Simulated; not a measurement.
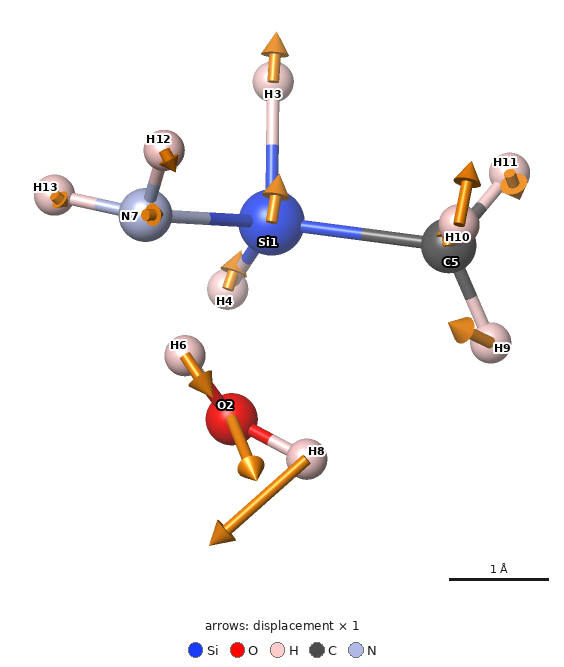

A relaxation of CH$_{9}$NOSi (started from a transition state, displaced along its imaginary mode). The starting structure is drawn; orange arrows show the displacements, at their true length. The two geometries are superimposed by the best rigid fit.

The picture is a ball-and-stick view, seen at a tilt.

Level of theory: RKS PBE0-D4/def2-TZVP. (force threshold 0.005 eV/Å; at most 200 steps)

### What did the optimiser do to the structure, and how much energy did it gain?

H8 moves most after the best rigid fit: 1.34 Å. By element the largest moves are H 1.34 Å, O 1.05 Å, Si 0.52 Å, C 0.28 Å, N 0.27 Å. Some distances before and after: Si1–O2 2.221 → 3.618 Å, Si1–H6 2.118 → 2.878 Å, H6–N7 1.488 → 1.976 Å, Si1–N7 1.823 → 1.747 Å. Bond angles that change, for instance: H3–Si1–N7 99.0° → 113.1°, H6–O2–H8 117.1° → 105.5°, C5–Si1–N7 118.1° → 108.6°. After 49 accepted moves (59 points after the start) the energy has fallen by 96.8 kJ/mol. Largest force component: 3.5 eV/Å at the start, 0.0041 eV/Å at the end. The line search rejected the trial steps at points 6, 18, 20, 25, 27, 31, 33, 39 and more of the run, counted from 0. The forces were under the threshold at step 28 (counted from 0), but the run went on from there.

The PBE0-D4/def2-TZVP run behind this (13 atoms in its input) needed 2.8 min of wall time on 4 threads of Arm Neoverse V1. Launch command: `dft run in.yaml --threads 4 --pin off --events-out ev --progress --plain --max-ram 9574MiB`. The host was shared, so the time is rough. The program was a development build.
